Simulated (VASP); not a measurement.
# FeSi2 (Linzhiite) with rev-vdW-DF2 + U: from relaxation to properties, part 4 of 10

What structure does FeSi2 (Linzhiite) take at this level, and what are its properties? The start is a cell from a database of measured crystal structures.

VASP 6.6.1, plane waves and PAW; the level of theory is named at each step.

Still holding for the runs below: A U on the itinerant d states of such a compound is hard to justify; it moves the bands at the Fermi level and favours large moments.

So far, pressure (GPa): step 2 (magnetic order: ferromagnetic) 12.1; step 3 (magnetic order: antiferromagnetic, q = (0, 0, 1/2)) 11.1; step 4 (magnetic order: antiferromagnetic, q = (1/2, 1/2, 1/2)) 4.73.

### 5. Magnetic order: antiferromagnetic, q = (1/2, 1/2, 0)

Level of this step: rev-vdW-DF2, DFT+U (Fe d 5 eV), spin-polarised from an antiferromagnetic start; plane waves and PAW (Fe, Si) (VASP).

Next, a pattern with opposite moments, which needs a doubled cell; q is given in the reciprocal vectors of the primitive cell.

INCAR reads:

```
SYSTEM = FeSi2
PREC = Accurate
ENCUT = 400
EDIFF = 1E-06
NELM = 100
ISMEAR = 0
SIGMA = 0.05
LREAL = .FALSE.
ALGO = Normal
GGA = MK
AGGAC = 0
LUSE_VDW = .TRUE.
PARAM1 = 0.1234
PARAM2 = 0.711357
ZAB_VDW = -1.8867
LASPH = .TRUE.
NBANDS = 25
ISPIN = 2
MAGMOM = 3 -3 0 0 0 0
LDAU = .TRUE.
LDAUTYPE = 2
LDAUL = 2 -1
LDAUU = 5 0
LDAUJ = 0 0
LDAUPRINT = 1
LMAXMIX = 4
LORBIT = 11
LWAVE = .FALSE.
LCHARG = .FALSE.
KPAR = 8
ISIF = 2
```

POSCAR reads:

```
FeSi2
1.0
    5.3920000000      0.0000000000      0.0000000000
    2.6960000000      2.6960000000      0.0000000000
    0.0000000000      0.0000000000      5.1470000000
Fe Si
2 4
Direct
    0.0000000000      0.5000000000      0.0000000000
    0.5000000000      0.5000000000      0.0000000000
    0.0000000000      0.0000000000      0.2717000000
    0.5000000000      0.0000000000      0.2717000000
    0.0000000000      0.0000000000      0.7283000000
    0.5000000000      0.0000000000      0.7283000000
```

KPOINTS reads:

```
Automatic mesh
0
Gamma
8 8 5
0 0 0
```

PAW data sets: Fe and Si (PBE family, release 64).

Command:

```
> mpirun -np 8 vasp_std
```

The log of the run:

```text
[... set-up lines as in an earlier step ...]
 entering main loop
       N       E                     dE             d eps       ncg     rms          rms(c)
DAV:   1     0.175558077569E+03    0.17556E+03   -0.11151E+04  4500   0.106E+03
DAV:   2    -0.119159446083E+02   -0.18747E+03   -0.17375E+03  4502   0.257E+02
DAV:   3    -0.235689708464E+02   -0.11653E+02   -0.11020E+02  5883   0.770E+01
DAV:   4    -0.239780673515E+02   -0.40910E+00   -0.40620E+00  5738   0.137E+01
DAV:   5    -0.239936159905E+02   -0.15549E-01   -0.15534E-01  6348   0.258E+00    0.248E+01
DAV:   6    -0.266492623615E+02   -0.26556E+01   -0.34058E+01  6312   0.108E+02    0.216E+01
DAV:   7    -0.222355628046E+02    0.44137E+01   -0.18166E+01  5892   0.921E+01    0.878E+00
DAV:   8    -0.225279030510E+02   -0.29234E+00   -0.17824E+00  6151   0.821E+00    0.448E+00
DAV:   9    -0.225535069951E+02   -0.25604E-01   -0.22516E-01  6981   0.678E+00    0.146E+00
DAV:  10    -0.226135057033E+02   -0.59999E-01   -0.57808E-02  7660   0.295E+00    0.713E-01
DAV:  11    -0.226507071391E+02   -0.37201E-01   -0.38536E-02  7073   0.207E+00    0.341E-01
DAV:  12    -0.226560627613E+02   -0.53556E-02   -0.61546E-03  6509   0.109E+00    0.194E-01
DAV:  13    -0.226579050731E+02   -0.18423E-02   -0.18890E-03  6974   0.480E-01    0.907E-02
DAV:  14    -0.226585075183E+02   -0.60245E-03   -0.99941E-04  7044   0.346E-01    0.419E-02
DAV:  15    -0.226585598214E+02   -0.52303E-04   -0.11219E-04  6592   0.107E-01    0.227E-02
DAV:  16    -0.226585694024E+02   -0.95811E-05   -0.58261E-05  7265   0.864E-02    0.138E-02
DAV:  17    -0.226585731263E+02   -0.37238E-05   -0.80031E-06  6019   0.264E-02    0.456E-03
DAV:  18    -0.226585746096E+02   -0.14833E-05   -0.65993E-07  2832   0.124E-02    0.188E-03
DAV:  19    -0.226585746827E+02   -0.73056E-07   -0.38684E-07  2602   0.636E-03
   1 F= -.22658575E+02 E0= -.22657937E+02  d E =-.127613E-02  mag=    -0.0000
```

The job ended after 2.1 min (8 MPI ranks of Intel Xeon 6975P-C (Granite Rapids), shared host; peak memory 4 GiB).

From OUTCAR (step 5):

```text
   k-points           NKPTS =     45   k-points in BZ     NKDIM =     45   number of bands    NBANDS=     25

   ENCUT  =  400.0 eV  29.40 Ry    5.42 a.u.   8.79  6.22  8.39*2*pi/ulx,y,z

   NELECT =      32.0000    total number of electrons

atom =   1  type =  1  l = 2

 onsite density matrix

spin component  1

  0.8549  0.0000 -0.0000 -0.0000  0.0000
  0.0000  0.8601 -0.0000  0.0000  0.0000
 -0.0000 -0.0000  0.8705  0.0000 -0.0000
 -0.0000  0.0000  0.0000  0.8601 -0.0000
  0.0000  0.0000 -0.0000 -0.0000  0.8317

spin component  2

  0.7993 -0.0000 -0.0000  0.0000  0.0000
 -0.0000  0.6690  0.0000 -0.0000 -0.0000
 -0.0000  0.0000  0.2746  0.0000 -0.0000
  0.0000 -0.0000  0.0000  0.6690  0.0000
  0.0000 -0.0000 -0.0000  0.0000  0.1468

 occupancies and eigenvectors

  o =  0.1468  v =  0.0000  0.0000  0.0000  0.0000  0.0000  0.0000 -0.0000  0.0000 -0.0000  1.0000      0.0000  0.0000  0.0000  0.0000  0.0000  0.0000  0.0000  0.0000  0.0000  0.0000
  o =  0.2746  v =  0.0000  0.0000  0.0000  0.0000  0.0000  0.0000 -0.0000  1.0000 -0.0000 -0.0000      0.0000  0.0000  0.0000  0.0000  0.0000  0.0000  0.0000  0.0000  0.0000  0.0000
  o =  0.6690  v =  0.0000  0.0000  0.0000  0.0000  0.0000  0.0000 -0.9889 -0.0000 -0.1485 -0.0000      0.0000  0.0000  0.0000  0.0000  0.0000  0.0000  0.0000  0.0000  0.0000  0.0000
  o =  0.6690  v =  0.0000  0.0000  0.0000  0.0000  0.0000  0.0000  0.1485  0.0000 -0.9889 -0.0000      0.0000  0.0000  0.0000  0.0000  0.0000  0.0000  0.0000  0.0000  0.0000  0.0000
  o =  0.7993  v =  0.0000  0.0000  0.0000  0.0000  0.0000  1.0000  0.0000  0.0000  0.0000  0.0000      0.0000  0.0000  0.0000  0.0000  0.0000  0.0000  0.0000  0.0000  0.0000  0.0000
  o =  0.8317  v =  0.0000  0.0000  0.0000  0.0000  1.0000  0.0000  0.0000  0.0000  0.0000  0.0000      0.0000  0.0000  0.0000  0.0000  0.0000  0.0000  0.0000  0.0000  0.0000  0.0000
  o =  0.8549  v =  1.0000  0.0000  0.0000  0.0000  0.0000  0.0000  0.0000  0.0000  0.0000  0.0000      0.0000  0.0000  0.0000  0.0000  0.0000  0.0000  0.0000  0.0000  0.0000  0.0000
  o =  0.8601  v =  0.0000 -0.9969  0.0000  0.0787  0.0000  0.0000  0.0000  0.0000  0.0000  0.0000      0.0000  0.0000  0.0000  0.0000  0.0000  0.0000  0.0000  0.0000  0.0000  0.0000
  o =  0.8601  v =  0.0000  0.0787 -0.0000  0.9969 -0.0000  0.0000  0.0000  0.0000  0.0000  0.0000      0.0000  0.0000  0.0000  0.0000  0.0000  0.0000  0.0000  0.0000  0.0000  0.0000
  o =  0.8705  v =  0.0000 -0.0000 -1.0000 -0.0000  0.0000  0.0000  0.0000  0.0000  0.0000  0.0000      0.0000  0.0000  0.0000  0.0000  0.0000  0.0000  0.0000  0.0000  0.0000  0.0000

atom =   2  type =  1  l = 2

 onsite density matrix

spin component  1

  0.7993 -0.0000 -0.0000  0.0000  0.0000
 -0.0000  0.6690 -0.0000  0.0000 -0.0000
 -0.0000 -0.0000  0.2746  0.0000 -0.0000
  0.0000  0.0000  0.0000  0.6690  0.0000
  0.0000 -0.0000 -0.0000  0.0000  0.1468

spin component  2

  0.8549  0.0000  0.0000 -0.0000  0.0000
  0.0000  0.8601 -0.0000 -0.0000  0.0000
  0.0000 -0.0000  0.8705  0.0000 -0.0000
 -0.0000 -0.0000  0.0000  0.8601 -0.0000
  0.0000  0.0000 -0.0000 -0.0000  0.8317

 occupancies and eigenvectors

  o =  0.1468  v =  0.0000 -0.0000 -0.0000 -0.0000 -1.0000  0.0000  0.0000  0.0000  0.0000  0.0000      0.0000  0.0000  0.0000  0.0000  0.0000  0.0000  0.0000  0.0000  0.0000  0.0000
  o =  0.2746  v =  0.0000  0.0000 -1.0000 -0.0000  0.0000  0.0000  0.0000  0.0000  0.0000  0.0000      0.0000  0.0000  0.0000  0.0000  0.0000  0.0000  0.0000  0.0000  0.0000  0.0000
  o =  0.6690  v =  0.0000 -0.9279 -0.0000 -0.3728  0.0000  0.0000  0.0000  0.0000  0.0000  0.0000      0.0000  0.0000  0.0000  0.0000  0.0000  0.0000  0.0000  0.0000  0.0000  0.0000
  o =  0.6690  v =  0.0000 -0.3728 -0.0000  0.9279 -0.0000  0.0000  0.0000  0.0000  0.0000  0.0000      0.0000  0.0000  0.0000  0.0000  0.0000  0.0000  0.0000  0.0000  0.0000  0.0000
  o =  0.7993  v =  1.0000  0.0000  0.0000  0.0000  0.0000  0.0000  0.0000  0.0000  0.0000  0.0000      0.0000  0.0000  0.0000  0.0000  0.0000  0.0000  0.0000  0.0000  0.0000  0.0000
  o =  0.8317  v =  0.0000  0.0000  0.0000  0.0000  0.0000  0.0000  0.0000  0.0000  0.0000  1.0000      0.0000  0.0000  0.0000  0.0000  0.0000  0.0000  0.0000  0.0000  0.0000  0.0000
  o =  0.8549  v =  0.0000  0.0000  0.0000  0.0000  0.0000  1.0000  0.0000  0.0000  0.0000  0.0000      0.0000  0.0000  0.0000  0.0000  0.0000  0.0000  0.0000  0.0000  0.0000  0.0000
  o =  0.8601  v =  0.0000  0.0000  0.0000  0.0000  0.0000  0.0000 -0.9366  0.0000 -0.3505  0.0000      0.0000  0.0000  0.0000  0.0000  0.0000  0.0000  0.0000  0.0000  0.0000  0.0000
  o =  0.8601  v =  0.0000  0.0000  0.0000  0.0000  0.0000  0.0000 -0.3505  0.0000  0.9366 -0.0000      0.0000  0.0000  0.0000  0.0000  0.0000  0.0000  0.0000  0.0000  0.0000  0.0000
  o =  0.8705  v =  0.0000  0.0000  0.0000  0.0000  0.0000  0.0000  0.0000  1.0000 -0.0000 -0.0000      0.0000  0.0000  0.0000  0.0000  0.0000  0.0000  0.0000  0.0000  0.0000  0.0000

 E-fermi :  10.0971

 spin component 1
 k-point     1 :       0.0000    0.0000    0.0000
  band No.  band energies     occupation
    ...
     12       7.4892      1.00000
     13       7.4893      1.00000
     14       7.8907      1.00000
     15       9.2140      1.00000
     16      10.0440      0.93348
     17      11.5542      0.00000
     18      12.7849      0.00000
     19      12.8274      0.00000
     20      12.8275      0.00000
     21      12.8858      0.00000
    ...

 k-point     2 :       0.1250    0.0000    0.0000
  band No.  band energies     occupation
    ...
     11       6.7704      1.00000
     12       7.3908      1.00000
     13       7.4398      1.00000
     14       7.7499      1.00000
     15       9.5049      1.00000
     16      10.2404      0.00003
     17      11.1702      0.00000
     18      11.8239      0.00000
     19      11.8351      0.00000
     20      12.8736      0.00000
    ...

Total vdW correction in eV:      3.8471037

  Total        2.3508989      2.3508989      2.2442299      0.0000000     -0.0000000      0.0000000
  in kB       50.3408553     50.3408553     48.0567045      0.0000000     -0.0000000      0.0000000
  external PRESSURE =      49.5794717 kB  Pullay stress =       0.0000000 kB

 POSITION                                       TOTAL-FORCE (eV/Angst)
 -----------------------------------------------------------------------------------
      1.34800      1.34800      0.00000         0.000000      0.000000     -0.000000
      4.04400      1.34800      0.00000         0.000000      0.000000     -0.000000
      0.00000      0.00000      1.39844         0.000000      0.000000      0.450090
      2.69600      0.00000      1.39844        -0.000000      0.000000      0.450090
      0.00000      0.00000      3.74856         0.000000     -0.000000     -0.450090
      2.69600      0.00000      3.74856        -0.000000     -0.000000     -0.450090
 -----------------------------------------------------------------------------------
    total drift:                                0.000000      0.000000     -0.000000

  FREE ENERGIE OF THE ION-ELECTRON SYSTEM (eV)
  ---------------------------------------------------
  free  energy   TOTEN  =       -22.6585746827 eV

  energy  without entropy=      -22.6572985540  energy(sigma->0) =      -22.65793662

Total vdW correction in eV:      3.8471030

 magnetization (x)
# of ion       s       p       d       tot
------------------------------------------
    1        0.022   0.052   1.717   1.790
    2       -0.022  -0.052  -1.717  -1.790
    3        0.000   0.000   0.000   0.000
    4        0.000   0.000   0.000   0.000
    5        0.000   0.000   0.000   0.000
    6        0.000   0.000   0.000   0.000
--------------------------------------------------
tot          0.000   0.000   0.000   0.000

[... 1 part as in an earlier step ...]

[... 14 further parts left out ...]
```

At this level the cell is under a pressure of 5.0 GPa, so at these settings it is away from equilibrium.

Numbers from this step:

```
irreducible k-points    : 45
free energy (TOTEN)     : -22.66 eV
energy at zero smearing : -22.66 eV
Fermi energy            : 10.10 eV
pressure                : 4.958 GPa
```

Spin moment in the PAW sphere by atom:

| atom | spin moment in the PAW sphere (μB) |
| --- | --- |
| Fe1 | 1.79 |
| Fe2 | -1.79 |
| Si3 | 0.00 |
| Si4 | 0.00 |
| Si5 | 0.00 |
| Si6 | 0.00 |

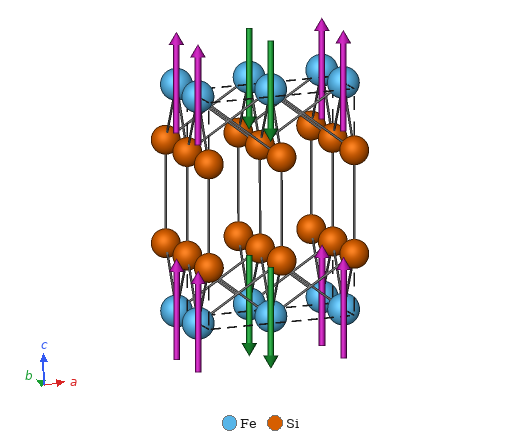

Spin moment in the PAW sphere as arrows, the longest 1.79 μB. Up and down stand for the sign. Arrows give size and sign along the axis of quantisation, drawn up and down the page. The two directions have two colours. 1×2×1 cells are drawn. Some periodic images of atoms are drawn too.

Force by atom:

| atom | x (eV/Å) | y (eV/Å) | z (eV/Å) | size |
| --- | --- | --- | --- | --- |
| Fe1 | 0.000 | 0.000 | 0.000 | 0.000 |
| Fe2 | 0.000 | 0.000 | 0.000 | 0.000 |
| Si3 | 0.000 | 0.000 | 0.450 | 0.450 |
| Si4 | 0.000 | 0.000 | 0.450 | 0.450 |
| Si5 | 0.000 | 0.000 | -0.450 | 0.450 |
| Si6 | 0.000 | 0.000 | -0.450 | 0.450 |

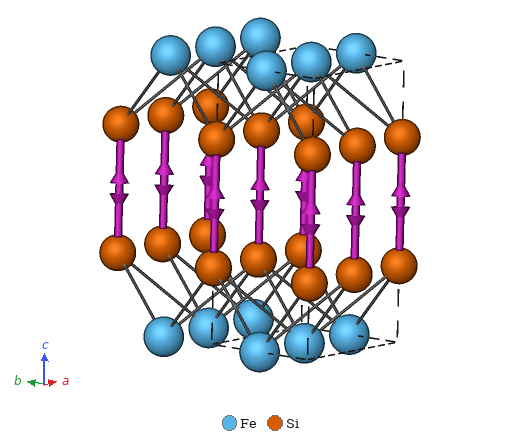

Force as arrows, the longest 0.450 eV/Å. 1×2×1 cells are drawn. Some periodic images of atoms are drawn too.

The energy lies -39.9 meV an atom from the first pattern. The run ends antiferromagnetic with a largest moment of 1.79 μB, and the mesh shows no gap.

### 6. The orders side by side

This step: collinear orders at rev-vdW-DF2, DFT+U (Fe d 5 eV); plane waves and PAW (VASP 6.6.1).

Derived from the runs above.

Patterns, by row:

```
                                 start  atoms  energy less that of the first (meV/atom)  largest site moment (μB)          end state
                         ferromagnetic      3                                         0                      2.05      ferromagnetic
    antiferromagnetic, q = (0, 0, 1/2)      6                                         5                      2.02  antiferromagnetic
antiferromagnetic, q = (1/2, 1/2, 1/2)      6                                     -31.6                      1.76  antiferromagnetic
  antiferromagnetic, q = (1/2, 1/2, 0)      6                                     -39.9                      1.79  antiferromagnetic
```

The session goes on in the lowest magnetic state found: antiferromagnetic, q = (1/2, 1/2, 0). The next one lies 8.3 meV an atom higher.

(Continued in part 5 of 10.)

[Lines on the potential files, build, host, timing and source positions are cut from VASP's logs without a mark.]

[Logs are printed without paths, hosts, clocks, repeated set-up lines and the standing remarks that a program may print on its own settings, such as how far it seeks lower states.]

[Hosts, paths, dates, database ids (printed as entryN), source tags and the programs' standing remarks are cut or masked in the printed files.]

[A measured line is paired with the nearest computed mode of its activity, which favours agreement.]

[In band tables of VASP the shares of atoms and orbitals are scaled to a sum of 1 inside the atoms' spheres.]
